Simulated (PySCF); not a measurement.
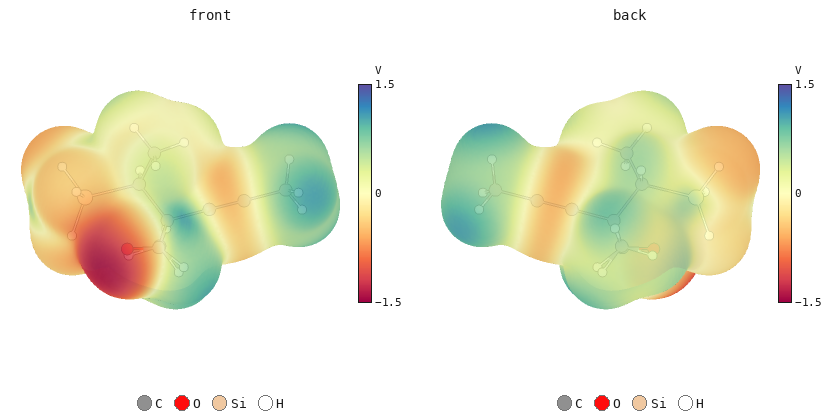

Figure 1: C8H14OSi. The electrostatic potential painted on the density surface at 0.002 e/bohr³, seen from the front and from behind; the colour scale runs from red (negative) to blue (positive).

Geometry: GFN2-xTB.

These are results of PySCF 2.14.0, PBE0/pcSseg-1, SCF density, gas phase, non-relativistic, not measurements.

Input file:

```
{"job": {"kind": "nmr", "xc": "PBE0", "basis": "pcSseg-1"}, "charge": 0, "multiplicity": 1}
C      3.720331     0.960631     0.556608
C      2.401012     0.492628     0.192112
C      1.304506     0.107356    -0.102251
C     -0.020357    -0.357389    -0.493382
C     -0.096231    -0.317379    -2.034546
C     -0.174780    -1.807119    -0.121533
O     -1.222407    -2.313489     0.172856
C     -1.149933     0.466227     0.144335
C     -0.856255     0.748817     1.616863
Si    -2.876415    -0.365506     0.008632
H      4.127075     0.342061     1.356383
H      3.668253     1.993194     0.901051
H      4.386028     0.909112    -0.304827
H      0.686015    -0.936428    -2.470861
H     -1.064402    -0.671896    -2.376066
H      0.046110     0.706387    -2.373217
H      0.753469    -2.405492    -0.169579
H     -1.178586     1.427396    -0.378355
H     -1.667665     1.327349     2.053545
H      0.069858     1.310209     1.738487
H     -0.765792    -0.181605     2.175131
H     -3.789562     0.793656    -0.068185
H     -3.233569    -1.096835     1.215668
H     -3.078439    -1.112121    -1.231315
```

Command:

```sh
OMP_NUM_THREADS=1 python probes_run.py task.json out
```

**Which sites attract a positive test charge, and which a negative one?**

A positive charge is drawn to the negative regions and a negative charge to the positive ones. The most negative region (about −1.4 V, or −32 kcal/mol for a unit charge) lies over O7, the most positive (about +1.1 V, or +25 kcal/mol for a unit charge) over C6, H11, H12 and H13. O7 is a likely acceptor of a hydrogen bond.

**What dipole moment does the calculation give?**

Its dipole moment is 3.95 D.

The PBE0/pcSseg-1 NMR shielding run behind this (24 atoms in its input) took 89 s of wall time on one thread of Arm Neoverse V1, with a peak memory of 1.2 GiB. The host was shared with other jobs, which can slow a run.
